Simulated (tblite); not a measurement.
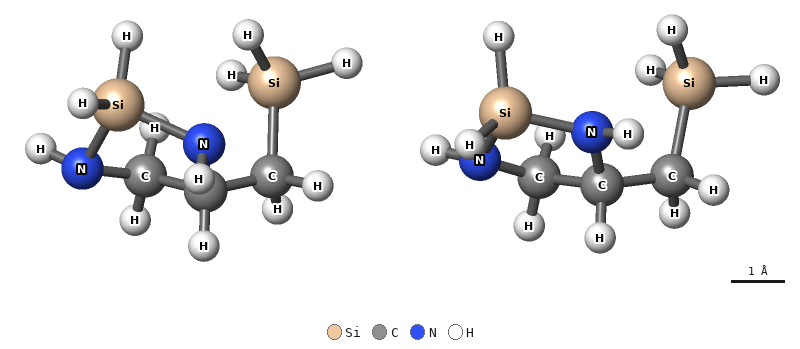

Two geometries of C3H12N2Si2, drawn at one scale. One is the start of a relaxation, the other its converged end. A ball-and-stick model, seen at a tilt.

Level of theory: GFN2-xTB geometry optimisation, gas phase (tblite). 

> Which geometry has the lower energy?

The right one is the relaxed one. An H atom moves most after the best rigid fit: 1.05 Å. By element the largest moves are H 1.05 Å, N 0.36 Å, Si 0.34 Å, C 0.13 Å. Near-neighbour distances that change, for instance: N–Si 1.813 → 1.719 Å, H–N 1.071 → 1.006 Å, C–Si 1.862 → 1.904 Å, C–C 1.493 → 1.530 Å. Among the angles between lasting bonds that change: Si–N–H 102.0° → 123.9°, C–N–Si 96.7° → 111.5°, Si–N–H 111.3° → 123.6°. The energy falls by 0.956 eV in 88 geometry steps. The run took 1.2 s on 1 thread of Arm Neoverse N1 (shared host).
